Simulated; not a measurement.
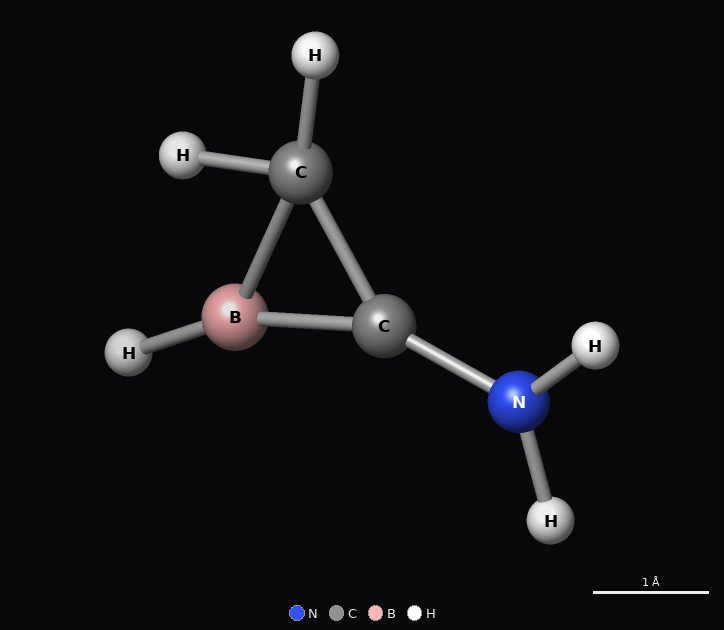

Starting geometry of the run.

Input file:

```yaml
crystal:
  periodic: [false, false, false]
  atoms:
    - {symbol: N, position_ang: [-0.335951, 1.495129, -0.936967]}
    - {symbol: C, position_ang: [0.036257, 0.271984, -0.249078]}
    - {symbol: B, position_ang: [0.961575, -1.050575, -0.046124]}
    - {symbol: C, position_ang: [-0.457587, -0.585845, 0.925084]}
    - {symbol: H, position_ang: [0.264452, 1.859173, -1.821195]}
    - {symbol: H, position_ang: [-1.224389, 2.116121, -0.616358]}
    - {symbol: H, position_ang: [1.906814, -1.955590, -0.191225]}
    - {symbol: H, position_ang: [-1.349726, -0.566434, 1.731072]}
    - {symbol: H, position_ang: [0.198556, -1.583962, 1.204789]}
basis:
  gaussian: {orbitals: def2-SVP}
total_charge: 1
hamiltonian: {xc: pbe, dispersion: d4}
relax: {f_tol: 0.03, max_steps: 250}
```

It was started with:

```sh
dft run in.yaml --threads 2 --pin off --events-out ev --progress --plain --max-ram 4352MiB
```

Result (its end):

```
mean field -4303.82806702 eV, -158.1627642236 hartree, gradient 2.5e-5 eV, S^2 0.000000; 1 other end points of the search recorded, 0 dependent functions left out
the calculation of the forces begins
reference -4303.82809871 eV, -158.1627653882 hartree; 14, 14 occupied and 67, 67 virtual orbitals, 932 factors
Total energy: -4303.93910546 eV, -158.1668448111 hartree
Atom 0 at    -0.285127     1.363467    -0.826426 Å, force    -0.002134    -0.005887     0.010073 eV/Å
Atom 1 at     0.092510     0.300054    -0.165944 Å, force    -0.004308     0.003648    -0.005971 eV/Å
Atom 2 at     0.803147    -1.002732    -0.104091 Å, force     0.001205    -0.007973    -0.002157 eV/Å
Atom 3 at    -0.426877    -0.561105     0.811769 Å, force     0.014746    -0.002022     0.003798 eV/Å
Atom 4 at     0.240955     1.679101    -1.647871 Å, force     0.002623     0.000539    -0.001059 eV/Å
Atom 5 at    -1.102103     1.919246    -0.549221 Å, force    -0.000460     0.002263    -0.002686 eV/Å
Atom 6 at     1.631669    -1.851106    -0.270157 Å, force    -0.001927     0.004391    -0.000654 eV/Å
Atom 7 at    -1.344860    -0.642916     1.420356 Å, force     0.002918    -0.002033    -0.002143 eV/Å
Atom 8 at     0.390688    -1.204007     1.331584 Å, force    -0.012663     0.007074     0.000801 eV/Å
Dipole moment:    -0.093108     0.020256     0.071187 e Å
```

Time and hardware: the run behind this (9 atoms in its input) took 16 s (wall time) on 2 threads of Arm Neoverse V2. The host was shared, and the program was a development build.
